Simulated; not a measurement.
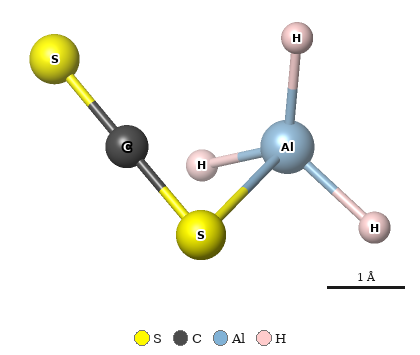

*The structure as given in the input (ball-and-stick view, seen at a tilt). Sticks mark near contacts.*

## CH3AlS2: single-point calculation

The run: single-point calculation of CH3AlS2. Method and program: RPBE/pcseg-1, RKS, dispersion D3(BJ)-ATM.

The geometry comes from this level: GFN2-xTB.

Input file:
```yaml
crystal:
  periodic: [false, false, false]
  atoms:
    - symbol: S
      position_ang: [1.206650, 0.024490, 2.175250]
    - symbol: C
      position_ang: [0.042920, 0.641650, 1.371350]
    - symbol: S
      position_ang: [-1.130800, 1.258790, 0.541900]
    - symbol: Al
      position_ang: [-0.058160, -0.431820, -0.972960]
    - symbol: H
      position_ang: [1.374680, 0.202500, -1.020660]
    - symbol: H
      position_ang: [-1.138150, 0.000900, -2.017740]
    - symbol: H
      position_ang: [-0.297150, -1.696490, -0.077140]
basis:
  gaussian:
    orbitals: pcseg-1.json
hamiltonian:
  xc: {name: RPBE}
  dispersion: d3bjatm
```

Run on 1 thread of Intel Xeon @ 2.70GHz, 189 GiB of memory available, shared host.

Launched with:
```bash
dft run job.yaml --threads 1 --pin off --max-ram 2610MiB --events-out events.jsonl --progress --plain --runs-dir runs
```

What the program printed:
```
Functional definition: RPBE
  name "RPBE"
  parameter kappa = 0.804
  parameter beta = 0.06672455060314922
  exchange = rpbe_x(kappa = kappa, mu = beta*pi^2/3)
  correlation = pbe_c(beta = beta)
973 factors; their error is unknown
mean field evaluation 1: about -29343.1135 eV, gradient 4.5e1 eV
mean field evaluation 2: about -29321.6353 eV, gradient 9.2e1 eV
mean field evaluation 4: about -29348.2602 eV, gradient 1.2e1 eV
mean field evaluation 8: about -29348.7856 eV, gradient 1.6e-1 eV
mean field evaluation 16: about -29348.7658 eV, gradient 2.9e-5 eV
mean field -29348.76582631 eV, -1078.5472508089 hartree, gradient 2.8e-5 eV, S^2 0.000000; 0 other end points of the search recorded, 0 dependent functions left out
reference -29348.76587040 eV, -1078.5472524291 hartree; 27, 27 occupied and 56, 56 virtual orbitals, 973 factors
Total energy: -29350.11811945 eV, -1078.5969466653 hartree
```

Summary:

| quantity | value |
| --- | --- |
| outcome | converged |
| total energy | −1078.596947 hartree |
| SCF energy | −1078.547252 hartree |
| dispersion energy | −0.049694 hartree |
| basis functions | 83 |
| SCF solution under orbital rotations | stable |
| wall time | 1.7 s |
| peak memory | 0.12 GiB |
